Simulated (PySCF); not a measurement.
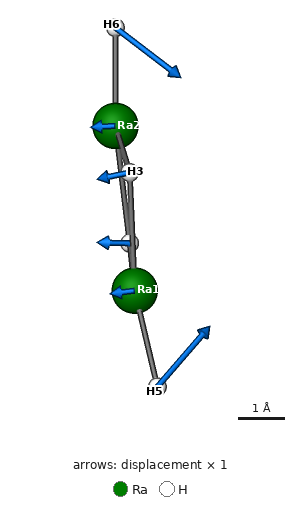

A relaxation of Ra2H4. The starting structure is drawn; blue arrows show the displacements, at their true length. The two geometries are superimposed by the best rigid fit.

The picture is a ball-and-stick view, seen from a free direction.

The start is a saddle point found before, displaced along its imaginary mode.

Theory: RKS TPSS, Ra CRENBL with ECP78, H def2-SVP; non-relativistic Hamiltonian with scalar-relativistic core potentials; density fitting in PySCF.

The input:
```
mol = gto.M(atom='''
Ra    -0.00000     0.00156     2.07742
Ra     0.00000     0.00156    -2.07742
H      1.65547    -0.10065     0.00000
H     -1.65547    -0.10065    -0.00000
H     -0.00000    -0.25000     4.52881
H      0.00000    -0.25000    -4.52881''',
    basis={'Ra': 'CRENBL', 'H': 'def2-SVP'},
    ecp={'Ra': 'CRENBL'},
    charge=0, spin=0)
mf = dft.RKS(mol, xc='TPSS')
mf.grids.atom_grid = (50, 194)  # f atoms: at least (60, 302), unpruned
mf = mf.density_fit()  # Ra AutoAux, H def2-universal-JKFIT
mf.conv_tol = 1e-08; mf.max_cycle = 55
mf.kernel(dm0)
# quasi-Newton relaxation in Cartesian coordinates to a largest gradient under 0.00045 Eh/bohr, steps kept in the point group
```

Run as
```bash
OMP_NUM_THREADS=2 python run.py
```

Which element moves most?

Answer. Hydrogen: up to 1.94 Å, against 0.58 Å for radium.

What happened in the run?

Answer. The largest moves after the best rigid fit, 1.94 Å, are those of H5 and H6. Largest moves by element: H 1.94 Å, Ra 0.58 Å. Among the contacts that change: Ra1–H3 2.658 → 2.566 Å, Ra1–H5 2.464 → 2.381 Å. Bond angles that change, for instance: H3–Ra1–H5 140.7° → 111.9°, Ra1–H3–Ra2 102.8° → 110.0°, H3–Ra1–H4 77.0° → 69.9°. The energy falls by 0.455 eV in 18 geometry steps. Largest force component: 0.07 eV/Å at the start, 0.0085 eV/Å at the end. Cost: 92 s on 2 threads of Arm Neoverse V1, on a shared host, peak memory 0.87 GiB.
